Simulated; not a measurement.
# 3-layer 1T-SrBrI (AA) in a perpendicular field

Aim: how the 3-layer 1T-SrBrI (AA) screens a field along its normal, and what the field does to its bands. A positive field points along +c.

Main program and level: unnamed code; plane-wave DFT, PBE-D3(BJ), built-in PAW.

## 1. Starting point

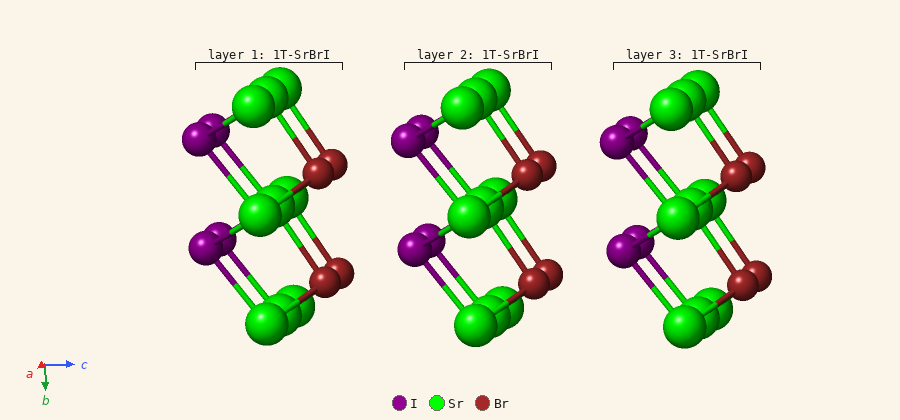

The starting structure, seen from the side, with the c axis across the page (iodine purple, strontium green, bromine red). 2×2×1 cells are drawn. Some periodic images of atoms are drawn too.

The cell holds 9 atoms: 3 I, 3 Sr and 3 Br. Cell: a = 4.390 Å, b = 4.390 Å, c = 66.771 Å, α = 90.0°, β = 90.0°, γ = 120.0°. Regions: layer 1: 1T-SrBrI, 3 atoms (1 I, 1 Sr and 1 Br); layer 2: 1T-SrBrI, 3 atoms (1 I, 1 Sr and 1 Br); layer 3: 1T-SrBrI, 3 atoms (1 I, 1 Sr and 1 Br). Vacuum lies along c.

## 2. Relaxing the slab

The starting cell is a guess, so the in-plane lattice and the atoms are relaxed first, with the slab cut off from its images along the normal.

input.yaml

```yaml
crystal:
  lattice:
    - [4.390315, 0.0, 0.0]
    - [-2.1951575, 3.8021243206, 0.0]
    - [0.0, 0.0, 66.7714121614]
  atoms:
    - { symbol: I, position: [0.6666666667, 0.3333333333, 0.3661746728] }
    - { symbol: Sr, position: [0.0, 0.0, 0.3969364682] }
    - { symbol: Br, position: [0.3333333333, 0.6666666667, 0.4229425409] }
    - { symbol: I, position: [0.6666666667, 0.3333333333, 0.471616066] }
    - { symbol: Sr, position: [0.0, 0.0, 0.5023778613] }
    - { symbol: Br, position: [0.3333333333, 0.6666666667, 0.528383934] }
    - { symbol: I, position: [0.6666666667, 0.3333333333, 0.5770574591] }
    - { symbol: Sr, position: [0.0, 0.0, 0.6078192544] }
    - { symbol: Br, position: [0.3333333333, 0.6666666667, 0.6338253272] }
  periodic: [true, true, false]
kpoints:
  mp_grid: { grid: [12, 12, 1] }
hamiltonian:
  xc: pbe
  dispersion: d3bj
scf:
  occupations: { method: fermi_dirac, width: 0.05 }
  convergence: { dr2_threshold: 1.0e-09 }
relax:
  f_tol: 0.004
  max_steps: 90
  cell: {}
output:
  write_potential: true
  write_density: true
  volumetric_format: npy
```

Launch:

```
$ dft run input.yaml --threads 4 --pin off --max-ram 12288MiB --backend cpu --events-out ev --progress --plain --runs-dir out
```

Numbers of over 12 decimals in the logs are rounded to 6 here.

The program printed:

```text
Warning: relax.cell: scf.convergence.dr2_threshold = 1e-9 eV is looser than the 1.15857609153e-10 eV advised for a relaxation that steers and ends on the stress (1e-10 eV for each atom of the cell: 9, times the square of relax.cell.stress_2d_tol = 0.05 N/m over 27.9 Å (the atoms' height at the walk's start and 5 Å past either face), 1.794e-2 GPa, over a crystal's default 0.05). What an SCF threshold leaves in a stress goes as its square root, and in the free energy as the threshold itself, and one threshold admits the most on a small cell: [figures from the program's tests cut] Set scf.convergence.dr2_threshold to 1.15857609153e-10 eV or tighter. [rest of the remark cut]
Engine: dft, x86_64-unknown-linux-gnu
Pseudopotentials: kind: paw
Pseudopotential: I, paw, valence charge 17, recommended cutoff 420 eV (normal), I.paw
Pseudopotential: Sr, paw, valence charge 10, recommended cutoff 420 eV (normal), Sr.paw
Pseudopotential: Br, paw, valence charge 7, recommended cutoff 420 eV (normal), Br.paw
Functional definition: PBE
  parameter kappa = 0.804
  parameter beta = 0.066725
  exchange = pbe_x(kappa = kappa, mu = beta*pi^2/3)
  correlation = pbe_c(beta = beta)
Crystal: 9 atoms, lattice volume = 1114.583 Å³
Basis set: ecut = 420 eV, 21961 PW (Γ), exchange–correlation on 60×60×900 points (8 copies of the dense FFT grid, shifted against one another)
Bands: 62, of which v1, the nominal top of the filled ones, is band 51 counted from 1 (50 counted from 0)
Symmetry: 6 space group operations
Space group: P3m1 (ITA 156), of the structure as read, at distance tolerance 1.0e-4 Å
k-points: 19 of 144 (time reversal used)
Non-local potential: I, projectors of the file, l = 0: 2, l = 1: 2, l = 2: 2, l = 3: 2
Non-local potential: Sr, projectors of the file, l = 0: 3, l = 1: 2, l = 2: 2
Non-local potential: Br, projectors of the file, l = 0: 2, l = 1: 2, l = 2: 2
PAW form: soft (Blöchl's): semilocal exchange-correlation on the pseudo side does not see the compensation charge
PAW one-centre angular grid: I, 590 points (default); XC on 64 Gauss nodes
PAW one-centre angular grid: Sr, 110 points (default); XC on 64 Gauss nodes
PAW one-centre angular grid: Br, 110 points (default); XC on 64 Gauss nodes
Initial density: superposition of atomic densities (neutral atoms: chi_scale 0, normalization atom), corrected by the library's trained network
Initial wavefunctions: pseudopotential atomic-orbital guess
Functional: x = pbe(κ = 0.804, μ = 0.219515), c = pbe(β = 0.066725)
SCF iter   1: F=—  HF=-41539.881328 eV  |F-HF|=—  |Δ(HF+E_count)|=         —  Δρ=3.82e-4  dr2=6.44e-3  ethr=1.77e-3  ⟨swp⟩=24.9  Hψ=10647  notcnv=0  defer=10
preconditioner: auto → Resta (q_TF=auto, 1.831 Å⁻¹)  ε∞=1.7  [insulator: Δε(μ)=3.626 eV  Ē_g=9.398 eV  σ=0.050 eV  W_gap=1.00  n_scr=140 (ndim 8)  ℏωp=7.7 eV  f_vac=0.680  D(μ)=0.00/eV (n_scr^D=0)  ε∞_Penn≈1.7  vacuum switching on, ρ_ref=6.4e-3 e/Å³]
SCF iter   2: F=—  HF=-41539.888316 eV  |F-HF|=—  |Δ(HF+E_count)|=   6.99e-3  Δρ=2.00e-4  dr2=1.07e-3  ethr=6.31e-6  ⟨swp⟩=4.1  Hψ=3418  notcnv=0  defer=81
SCF iter   3: F=—  HF=-41539.888547 eV  |F-HF|=—  |Δ(HF+E_count)|=   2.31e-4  Δρ=1.02e-4  dr2=1.74e-4  ethr=1.05e-6  ⟨swp⟩=3.5  Hψ=2296  notcnv=0  defer=81
SCF iter   4: F=—  HF=-41539.888798 eV  |F-HF|=—  |Δ(HF+E_count)|=   2.51e-4  Δρ=3.97e-5  dr2=4.00e-5  ethr=1.71e-7  ⟨swp⟩=3.2  Hψ=2140  notcnv=0  defer=81
SCF iter   5: F=—  HF=-41539.888836 eV  |F-HF|=—  |Δ(HF+E_count)|=   3.84e-5  Δρ=1.23e-5  dr2=1.71e-6  ethr=3.92e-8  ⟨swp⟩=2.5  Hψ=1618  notcnv=0  defer=81
SCF iter   6: F=—  HF=-41539.889163 eV  |F-HF|=—  |Δ(HF+E_count)|=   3.27e-4  Δρ=4.32e-6  dr2=2.91e-7  ethr=1.67e-9  ⟨swp⟩=2.8  Hψ=2388  notcnv=0  defer=82
SCF iter   7: F=—  HF=-41539.889163 eV  |F-HF|=—  |Δ(HF+E_count)|=   2.46e-7  Δρ=1.46e-6  dr2=4.82e-8  ethr=2.85e-10  ⟨swp⟩=2.7  Hψ=2263  notcnv=0  defer=82
SCF iter   8: F=—  HF=-41539.889163 eV  |F-HF|=—  |Δ(HF+E_count)|=   7.08e-8  Δρ=6.07e-7  dr2=1.78e-8  ethr=4.72e-11  ⟨swp⟩=3.3  Hψ=2217  notcnv=0  defer=82
SCF iter   9: F=-41539.889163 eV  HF=-41539.889163 eV  |F-HF|=2.06e-9  |Δ(HF+E_count)|=   7.55e-9  Δρ=2.06e-7  dr2=5.40e-10  ethr=1.00e-12  ⟨swp⟩=11.1  Hψ=9754  notcnv=0
SCF 1 converged in 9 iterations: F = -41539.889163 eV  dr2 = 5.40e-10
  greatest PAW one-centre occupation: 0.999 electrons in one spin orbital (limit 2), on the I atom at site 3 (counted from 0), in its partial waves of l = 2
relax step   1: F+E_penalty+E_count = -41539.88916339 eV  Δ(F+E_penalty+E_count) = +0.000e0 eV  max|allowed force component| = 3.150e-1 eV/Å  Δτ_max = 0.0000 Å  P = +1.971 N/m  Ω = 1114.583 Å³  fix = [c, alpha, beta]  reactions: c +0.000 N/m  (9 SCF iters, accepted)
Crystal: 9 atoms, lattice volume = 1156.654 Å³
Basis set: ecut = 420 eV, 22681 PW (Γ), exchange–correlation on 60×60×900 points (8 copies of the dense FFT grid, shifted against one another)
Initial density: handed on by an earlier stage of this run
Initial wavefunctions: those handed on with the density
iter 1 solved again at ethr=7.54e-5 eV; its pass at ethr=3.10e-3 eV (dr2=7.70e-2 eV) is discarded
SCF iter   1: F=—  HF=-41540.067122 eV  |F-HF|=—  |Δ(HF+E_count)|=         —  Δρ=2.00e-3  dr2=7.75e-2  ethr=7.54e-5  ⟨swp⟩=4.5  Hψ=8968  notcnv=0  defer=1
preconditioner: auto → Resta (q_TF=auto, 1.820 Å⁻¹)  ε∞=1.6  [insulator: Δε(μ)=3.923 eV  Ē_g=9.441 eV  σ=0.050 eV  W_gap=1.00  n_scr=140 (ndim 8)  ℏωp=7.6 eV  f_vac=0.686  D(μ)=0.00/eV (n_scr^D=0)  ε∞_Penn≈1.6  vacuum switching on, ρ_ref=6.5e-3 e/Å³]
SCF iter   2: F=—  HF=-41540.053421 eV  |F-HF|=—  |Δ(HF+E_count)|=   1.37e-2  Δρ=9.05e-4  dr2=8.35e-3  ethr=7.54e-5  ⟨swp⟩=4.3  Hψ=2837  notcnv=0  defer=63
SCF iter   3: F=—  HF=-41540.053525 eV  |F-HF|=—  |Δ(HF+E_count)|=   1.04e-4  Δρ=4.08e-4  dr2=2.00e-3  ethr=8.19e-6  ⟨swp⟩=2.8  Hψ=1806  notcnv=0  defer=60
SCF iter   4: F=—  HF=-41540.053980 eV  |F-HF|=—  |Δ(HF+E_count)|=   4.55e-4  Δρ=9.38e-5  dr2=5.13e-4  ethr=1.96e-6  ⟨swp⟩=2.7  Hψ=1846  notcnv=0  defer=60
SCF iter   5: F=—  HF=-41540.053893 eV  |F-HF|=—  |Δ(HF+E_count)|=   8.70e-5  Δρ=4.02e-5  dr2=2.18e-5  ethr=5.03e-7  ⟨swp⟩=2.8  Hψ=1849  notcnv=0  defer=60
SCF iter   6: F=—  HF=-41540.053922 eV  |F-HF|=—  |Δ(HF+E_count)|=   2.87e-5  Δρ=1.17e-5  dr2=1.38e-6  ethr=2.14e-8  ⟨swp⟩=2.9  Hψ=2042  notcnv=0  defer=60
SCF iter   7: F=—  HF=-41540.054240 eV  |F-HF|=—  |Δ(HF+E_count)|=   3.18e-4  Δρ=2.60e-6  dr2=1.15e-7  ethr=1.36e-9  ⟨swp⟩=2.9  Hψ=2416  notcnv=0  defer=67
SCF iter   8: F=—  HF=-41540.054240 eV  |F-HF|=—  |Δ(HF+E_count)|=   8.72e-8  Δρ=1.08e-6  dr2=3.40e-8  ethr=1.12e-10  ⟨swp⟩=3.0  Hψ=2344  notcnv=0  defer=67
[...]
relax step   4: F+E_penalty+E_count = -41540.14215203 eV  Δ(F+E_penalty+E_count) = -2.704e-2 eV  max|allowed force component| = 3.656e-2 eV/Å  Δτ_max = 0.1991 Å  P = +0.276 N/m  Ω = 1226.163 Å³  energy of the carried Pulay correction = -1.881e-3 eV  fix = [c, alpha, beta]  reactions: c +0.000 N/m  (10 SCF iters, accepted)
[...]
relax step   5: F+E_penalty+E_count = -41540.14632718 eV  Δ(F+E_penalty+E_count) = -4.175e-3 eV  max|allowed force component| = 6.621e-3 eV/Å  Δτ_max = 0.1282 Å  P = -0.049 N/m  Ω = 1240.132 Å³  energy of the carried Pulay correction = -2.104e-3 eV  fix = [c, alpha, beta]  reactions: c -0.000 N/m  (10 SCF iters, accepted)
[...]
relax step   6: F+E_penalty+E_count = -41540.14641638 eV  Δ(F+E_penalty+E_count) = -8.919e-5 eV  max|allowed force component| = 3.472e-3 eV/Å  Δτ_max = 0.0115 Å  P = -0.029 N/m  Ω = 1239.575 Å³  energy of the carried Pulay correction = -2.095e-3 eV  fix = [c, alpha, beta]  reactions: c -0.000 N/m  (7 SCF iters, accepted)
Basis set: ecut = 420 eV, 24349 PW (Γ), exchange–correlation on 64×64×900 points (8 copies of the dense FFT grid, shifted against one another)
Initial wavefunctions: pseudopotential atomic-orbital guess (no wavefunctions were taken with the density)
iter 1 solved again at ethr=7.36e-7 eV; its pass at ethr=3.10e-3 eV (dr2=7.50e-4 eV) is discarded
SCF iter   1: F=—  HF=-41540.069714 eV  |F-HF|=—  |Δ(HF+E_count)|=         —  Δρ=4.27e-4  dr2=7.61e-5  ethr=7.36e-7  ⟨swp⟩=6.2  Hψ=15216  notcnv=0  defer=1
preconditioner: auto → Resta (q_TF=auto, 1.799 Å⁻¹)  ε∞=1.7  [insulator: Δε(μ)=3.727 eV  Ē_g=8.064 eV  σ=0.050 eV  W_gap=1.00  n_scr=152 (ndim 8)  ℏωp=6.8 eV  f_vac=0.702  D(μ)=0.00/eV (n_scr^D=0)  ε∞_Penn≈1.7  vacuum switching on, ρ_ref=4.7e-3 e/Å³]
SCF iter   2: F=—  HF=-41540.124144 eV  |F-HF|=—  |Δ(HF+E_count)|=   5.44e-2  Δρ=2.14e-4  dr2=1.82e-5  ethr=7.46e-8  ⟨swp⟩=3.5  Hψ=2601  notcnv=0
SCF iter   3: F=—  HF=-41540.142958 eV  |F-HF|=—  |Δ(HF+E_count)|=   1.88e-2  Δρ=8.91e-5  dr2=4.48e-6  ethr=1.78e-8  ⟨swp⟩=3.9  Hψ=2330  notcnv=0
SCF iter   4: F=—  HF=-41540.147971 eV  |F-HF|=—  |Δ(HF+E_count)|=   5.01e-3  Δρ=1.55e-5  dr2=1.29e-6  ethr=4.39e-9  ⟨swp⟩=3.2  Hψ=2197  notcnv=0
SCF iter   5: F=—  HF=-41540.148172 eV  |F-HF|=—  |Δ(HF+E_count)|=   2.01e-4  Δρ=2.30e-6  dr2=9.79e-8  ethr=1.26e-9  ⟨swp⟩=3.1  Hψ=2146  notcnv=0
SCF iter   6: F=—  HF=-41540.148178 eV  |F-HF|=—  |Δ(HF+E_count)|=   6.35e-6  Δρ=5.96e-7  dr2=8.00e-9  ethr=9.60e-11  ⟨swp⟩=2.8  Hψ=1887  notcnv=0
SCF iter   7: F=—  HF=-41540.148178 eV  |F-HF|=—  |Δ(HF+E_count)|=   3.77e-7  Δρ=1.80e-7  dr2=1.17e-9  ethr=7.85e-12  ⟨swp⟩=2.8  Hψ=2141  notcnv=0
SCF iter   8: F=-41540.148178 eV  HF=-41540.148178 eV  |F-HF|=7.28e-12  |Δ(HF+E_count)|=   4.45e-9  Δρ=7.21e-8  dr2=2.06e-10  ethr=1.00e-12  ⟨swp⟩=20.4  Hψ=10363  notcnv=0
SCF 7 converged in 8 iterations: F = -41540.148178 eV  dr2 = 2.06e-10
relax step   7: F+E_penalty+E_count = -41540.14817850 eV  Δ(F+E_penalty+E_count) = -1.762e-3 eV  max|allowed force component| = 3.467e-3 eV/Å  Δτ_max = 0.0000 Å  P = -0.030 N/m  Ω = 1239.575 Å³  fix = [c, alpha, beta]  reactions: c -0.000 N/m  stress off target by 3.01e-2 N/m on what of the cell is left free  SCF on the basis re-selected at this cell (its energy is not comparable with the rows above)  (8 SCF iters)
basis re-selected at this cell: Δ(F+E_penalty+E_count) = -1.762e-3 eV, ΔP = -0.001 N/m vs the last step (what re-selecting the basis moved, of the pressure what is left beyond the Pulay correction that the steps carried, after the strain that the cell walked since its last selection, with what the two solves' SCF thresholds leave and, on support functions, any second-order correction that the steps lacked; it is no measure of the basis error at this ecutwfc). The dense FFT grid was sized anew with the basis: this SCF ran on 32×32×450 points, the steps before it on 30×30×450, so part of this shift can come from that change (see relax.cell in the input reference). [rest of the remark cut]
WARN: The output density's exchange-correlation potential varies sharply where the density is thin. Do not read a vacuum level from v_tot or v_xc, or from such a field of the output density. On a cell that repeats whose density bears no net charge and no dipole along the vacuum's axis use v_es (v_loc + v_h of the components); under efield.dipole_correction with no amplitude use v_es + v_field, which holds any externa [...]
SCF converged after 8 iterations
Free energy (F): -41540.148178 eV
Harris-Foulkes:  -41540.148178 eV  (|F-HF|=7.28e-12)
Internal energy: -41540.148178 eV  (E = F + TS)
E sigma→0 (E₀):  -41540.148178 eV
Fermi energy:    -4.636958 eV
--- Per-component energies (eV) ---
  E_band       = -2647.916312
  E_kinetic    = 1702.605155
  E_local      = -533532.579010  (includes V_loc(G=0)·N_el)
  E_nonlocal   = 546.077095
  E_hartree    = 265615.291994
  E_xc         = -1699.446340
  E_vxc        = -1184.682765  (∫ρ·V_xc dr)
  E_paw        = -29274.562821  (= ΣΔE_a)
  E_vpaw       = -1409.921431  (= ΣTr[D̂ρ^β])
  E_aug_tail   = -0.000014  (compensation charges beyond the density's cutoff)
  E_ewald      = 255104.437005
  E_disp       = -1.971242  (pairwise vdW)
  E_smearing   = -0.000000  (= −TS)
  E_closure    = -0.000000  (closes the sum)
  Σ components = -41540.148178   (vs F -41540.148178, Δ=0.00e0)
--- Forces (eV/Å), atoms counted from 1 ---
  atom   1  I      0.00000000    -0.00000000     0.00085479
  atom   2  Sr     0.00000000     0.00000000    -0.00029494
  atom   3  Br     0.00000000     0.00000000     0.00029707
  atom   4  I      0.00000000    -0.00000000     0.00346705
  atom   5  Sr    -0.00000000     0.00000000    -0.00328158
  atom   6  Br     0.00000000     0.00000000    -0.00020815
  atom   7  I      0.00000000    -0.00000000     0.00192967
  atom   8  Sr    -0.00000000     0.00000000    -0.00223692
  atom   9  Br     0.00000000     0.00000000    -0.00052834
  max |Σ_I F_I| component: 1.36e-6 eV/Å
--- 2D stress c σ (N/m, compression-positive) ---
       -0.030084       0.000000       0.000000
        0.000000      -0.030084       0.000000
        0.000000       0.000000      -0.000000
  P = ½ c Tr σ = -0.0301 N/m
--- Band table (eV; the first three rows and the last of 19) ---
  k-point 0: bands = [... 47 lower, -6.8787, -6.7483, -6.5069, -6.5069, -2.7330, -2.1988 (-2.1988°), -1.8489 (-1.8489°), -1.8489 (-1.8489°), ... 7 higher]
  k-point 1: bands = [... 47 lower, -6.9050, -6.7935, -6.5831, -6.5342, -2.5729, -2.0778 (-2.0778°), -1.9600 (-1.9600°), -1.7659 (-1.7659°), ... 7 higher]
  k-point 2: bands = [... 47 lower, -6.9773, -6.9730, -6.6869, -6.6052, -2.3386, -2.0537 (-2.0537°), -1.9126 (-1.9126°), -1.6657 (-1.6657°), ... 7 higher]
  k-point 18: bands = [... 47 lower, -7.2958, -7.2882, -7.2494, -7.0084, -1.6550, -1.6311, -1.3178, -1.2786, ... 7 higher]
  ° read free of the cell's end (the report's vacuum.weakly_bound_levels)
--- Relaxed structure (6 steps of the walk, 6 accepted, 1 SCFs on fresh bases) ---
  F+E_penalty+E_count = -41540.14817850 eV   max|allowed force component| = 3.467e-3 eV/Å   (the final SCF, on the basis selected at the relaxed cell)
  cell:  # Å, volume = 1239.5752 Å³
    - [4.629945, 0, 0]
    - [-2.314973, 4.009650, 0]
    - [0, 0, 66.7714121614]
  atoms:
    - { symbol: I, position: [0.666667, 0.333333, 0.376815] }
    - { symbol: Sr, position: [1.1717562973317841e-17, 5.2496846996419694e-18, 0.405014] }
    - { symbol: Br, position: [0.333333, 0.666667, 0.427533] }
    - { symbol: I, position: [0.666667, 0.333333, 0.474560] }
    - { symbol: Sr, position: [3.870653858000459e-19, 1.7341244405705664e-19, 0.502645] }
    - { symbol: Br, position: [0.333333, 0.666667, 0.525126] }
    - { symbol: I, position: [0.666667, 0.333333, 0.572153] }
    - { symbol: Sr, position: [-1.0930558699175064e-17, -4.897092244544599e-18, 0.600284] }
    - { symbol: Br, position: [0.333333, 0.666667, 0.623004] }
```

Elapsed: 4 min, on 4 threads of Intel Xeon 6975P-C (Granite Rapids), shared host; peak memory 2.8 GiB; 15 min of CPU time.

Step by step:

| step | energy less that of the first step (eV) | largest force component (eV/Å) | volume (Å³) |
| --- | --- | --- | --- |
| 1 | 0.0000 | 0.3150 | 1114.58 |
| 2 | -0.1651 | 0.0336 | 1156.65 |
| 3 | -0.2259 | 0.0676 | 1194.74 |
| 4 | -0.2530 | 0.0366 | 1226.16 |
| 5 | -0.2572 | 0.0066 | 1240.13 |
| 6 | -0.2573 | 0.0035 | 1239.58 |
| 7* | -0.2590 | 0.0035 | 1239.58 |

Relaxation steps marked * repeat the geometry before them on a plane-wave basis chosen anew for their cell, so energy and pressure can jump there.

Forces are held to the 6 operations that the run works with; a distortion that breaks them can't arise in this run.

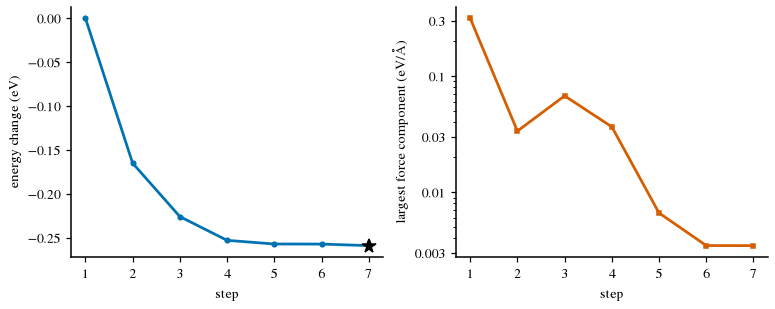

Energy and largest force along the relaxation. Stars mark steps on a basis chosen anew.

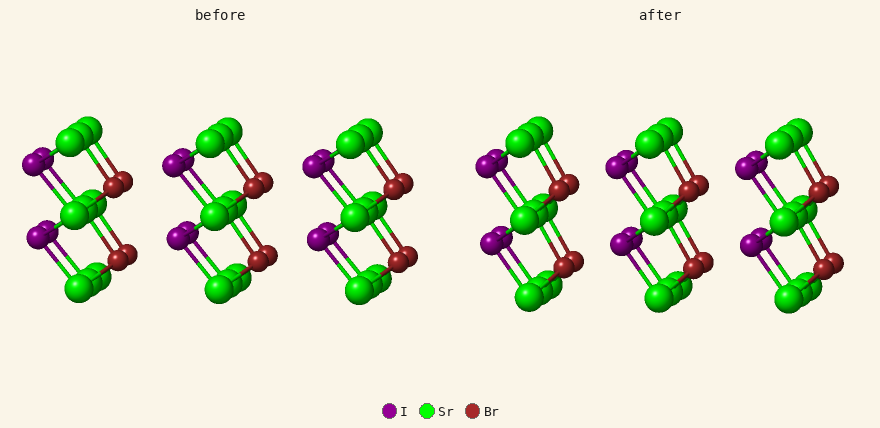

Before and after, at one scale.

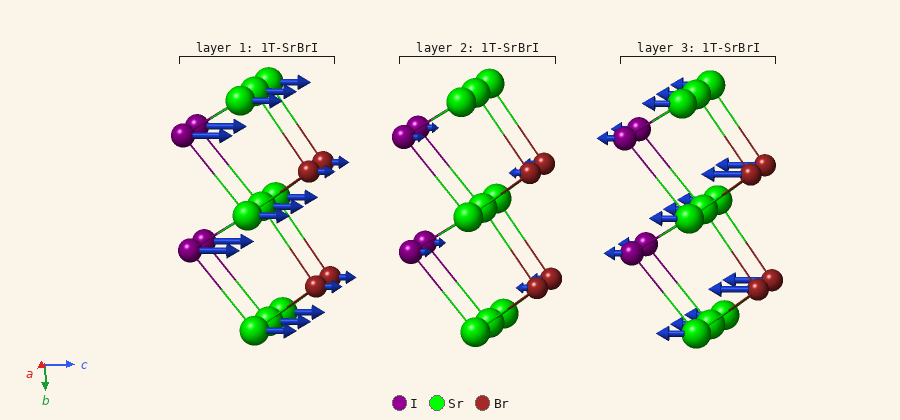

Displacements in the relaxation, exaggerated, measured against the changing cell; the longest in the cell stands for 0.72 Å. 2×2×1 cells are drawn. Some periodic images of atoms are drawn too.

| cell as run | before | after | change |
| --- | --- | --- | --- |
| a (Å) | 4.390 | 4.630 | +5.5 % |
| b (Å) | 4.390 | 4.630 | +5.5 % |

The atoms that moved most (Å, along periodic axes as changes of fractional coordinates times the final cell, across vacuum about the mean position):

| atom | dx | dy | dz | length |
| --- | --- | --- | --- | --- |
| Br9 | 0.000 | 0.000 | -0.723 | 0.723 |
| I1 | 0.000 | 0.000 | 0.710 | 0.710 |
| Sr2 | 0.000 | 0.000 | 0.539 | 0.539 |
| Sr8 | 0.000 | 0.000 | -0.503 | 0.503 |
| I7 | 0.000 | 0.000 | -0.327 | 0.327 |
| Br3 | 0.000 | 0.000 | 0.307 | 0.307 |
| Br6 | 0.000 | 0.000 | -0.218 | 0.218 |
| I4 | 0.000 | 0.000 | 0.197 | 0.197 |

Numbers from this step:

* gap on the k-mesh: 3.726 eV

The lattice constant a goes from 4.390 to 4.630 Å.

(Part 1 of 3 ends here.)

[Logs are printed without paths, hosts, clocks, repeated set-up lines and the standing remarks that a program may print on its own settings, such as how far it seeks lower states.]

[Hosts, paths, dates, database ids (printed as entryN), source tags and the programs' standing remarks are cut or masked in the printed files.]

[Maps of the electrostatic potential energy from the program leave out the sawtooth potential of an applied field or a dipole correction, so their vacuum need not be flat; planar profiles and work functions include it.]
